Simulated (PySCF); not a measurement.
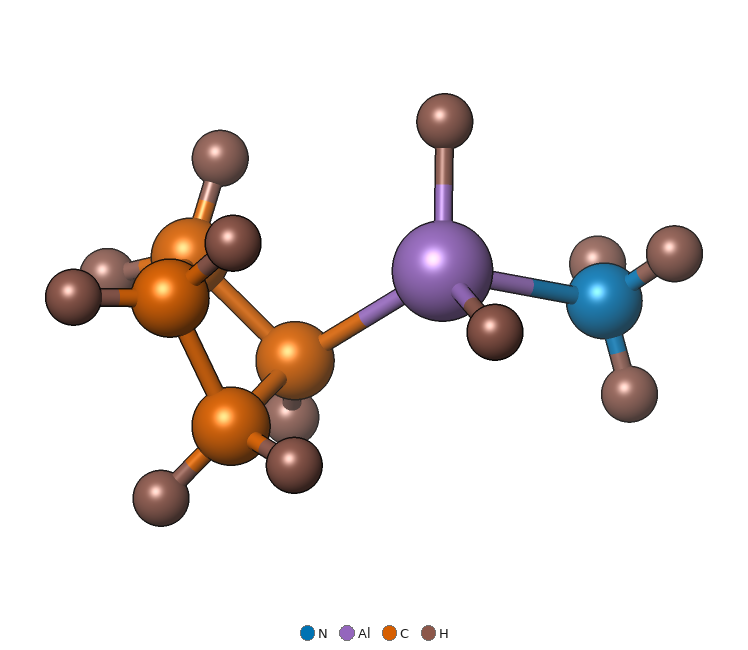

The computed structure is the end point of a GFN2-xTB optimisation. No frequency run is at hand to confirm it as a minimum. Method: PBE0/def2-SVPD, gas phase (PySCF 2.14.0). Excitations: vertical, linear response.

### Give the dipole moment at this level.

5.11 D.

### What is the HOMO energy (Kohn–Sham orbital)?

−6.37 eV.

### What is the lowest vertical singlet excitation?

4.94 eV.

### Give the brightest of the 6 lowest singlets at this level.

6.60 eV.

The geometry is semi-empirical. Around Al such bond lengths and angles can be off by a tenth of an ångström or more and by several degrees, and values that hang on the shape move with them.

The TDDFT PBE0/def2-SVPD run behind this (18 atoms in its input) took 44 s of wall time on one thread (processor not recorded).
